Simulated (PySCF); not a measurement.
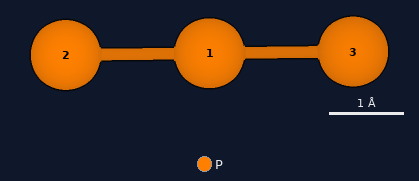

**Figure 1.** The structure as given in the input (ball-and-stick view, seen at a tilt; atoms are numbered from 1 in the order of the input). Bond lengths as drawn: P–P 1.97 Å.

**Frequency calculation of P3 (charge +1)**

- system: P3, charge +1
- method: UKS-based PBE0, P def2-TZVP; non-relativistic Hamiltonian; density fitting (PySCF 2.14.0)

The input:
```python
from pyscf import gto, scf, dft
mol = gto.M(atom='''
P      0.000000     0.000000     0.000000
P      1.966611    -0.000000     0.000000
P     -1.966611     0.000000    -0.000000''',
    basis={'P': 'def2-TZVP'},
    charge=1, spin=0)
mf = dft.UKS(mol, xc='PBE0')
mf.grids.atom_grid = (75, 302)
aux = {'P': 'def2-universal-JKFIT'}
mf = mf.density_fit(auxbasis=aux)
mf.conv_tol = 1e-09
mf.diis_space = 10
mf.max_cycle = 60
mf.verbose = 4
mf.kernel()
```

The script is an equivalent of the set-up of the self-consistent field. The run itself was carried out by a driver, which started from the orbitals of the step before it where there was one and computed the further properties.

Launched with:
```bash
OMP_NUM_THREADS=2 python axn.py task.json out
```

Output:
```
init E= -1023.31961316189
  alpha nocc = 22  HOMO = -0.484184959255956  LUMO = -0.383005555628909
  beta  nocc = 22  HOMO = -0.484184959215826  LUMO = -0.383005555628909
  HOMO = -0.484184959216  LUMO = -0.383005555629  gap/eV = 2.75323
cycle= 1 E= -1023.31961316157  delta_E= 3.15e-10  |g|= 2.19e-05  |ddm|= 2.87e-05
  alpha nocc = 22  HOMO = -0.484184910564382  LUMO = -0.38300541114484
  beta  nocc = 22  HOMO = -0.484184910542176  LUMO = -0.38300541114484
  HOMO = -0.484184910542  LUMO = -0.383005411145  gap/eV = 2.75323
cycle= 2 E= -1023.31961315934  delta_E= 2.23e-09  |g|= 5.63e-05  |ddm|= 7.3e-05
  alpha nocc = 22  HOMO = -0.484184947047085  LUMO = -0.383005523050409
  beta  nocc = 22  HOMO = -0.484184947026588  LUMO = -0.383005523050409
  HOMO = -0.484184947027  LUMO = -0.38300552305  gap/eV = 2.75323
cycle= 3 E= -1023.31961316193  delta_E= -2.59e-09  |g|= 6.09e-06  |ddm|= 5.46e-05
  alpha nocc = 22  HOMO = -0.484184949877539  LUMO = -0.383005545423398
  beta  nocc = 22  HOMO = -0.484184949859813  LUMO = -0.383005545423398
  HOMO = -0.48418494986  LUMO = -0.383005545423  gap/eV = 2.75323
cycle= 4 E= -1023.31961316196  delta_E= -3.05e-11  |g|= 6.27e-07  |ddm|= 5.62e-06
  alpha nocc = 22  HOMO = -0.484184937362095  LUMO = -0.383005545471811
  beta  nocc = 22  HOMO = -0.484184937351779  LUMO = -0.383005545471811
  HOMO = -0.484184937352  LUMO = -0.383005545472  gap/eV = 2.75323
Extra cycle  E= -1023.31961316196  delta_E= -3.87e-12  |g|= 6.28e-07  |ddm|= 2.85e-06
converged SCF energy = -1023.31961316196  <S^2> = 1.0800832  2S+1 = 2.3065847
```

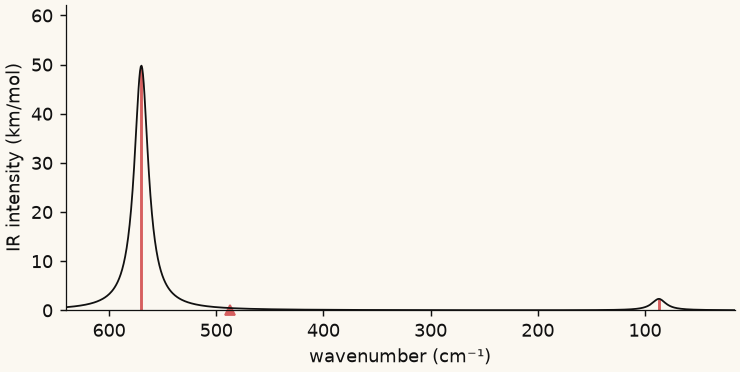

**Figure 2.** Harmonic infrared spectrum, unscaled: sticks (degenerate modes added up, dark ones marked on the axis) with a Lorentzian envelope of 16 cm⁻¹ full width, scaled to the tallest stick. 4 modes from 87 to 570 cm⁻¹, none imaginary. The strongest line is at 570 cm⁻¹ (50 km/mol). All modes, in cm⁻¹ (km/mol): 87 (1.2), 87 (1.2), 487 (0.0), 570 (50).

Key numbers:

| quantity | value |
| --- | --- |
| outcome | converged |
| total energy | −1023.319613 hartree |
| ⟨S²⟩ | 1.080 |
| HOMO | −13.18 eV |
| LUMO | −10.42 eV |
| zero-point energy | 0.002805 hartree |
| wavenumbers, lowest and highest | 87 and 570 cm⁻¹ |
| hardware | 2 threads of Arm Neoverse N1, 24 GiB of memory available, shared host |
| wall time | 43 s (CPU time 80 s) |
| peak memory | 1.2 GiB |

Remarks:

Checks after the run noted: the SCF density has lower symmetry than the nuclear frame; spin contamination. ⟨S²⟩ is 1.08 against 0.00 for a pure state: the solution is spin-contaminated.
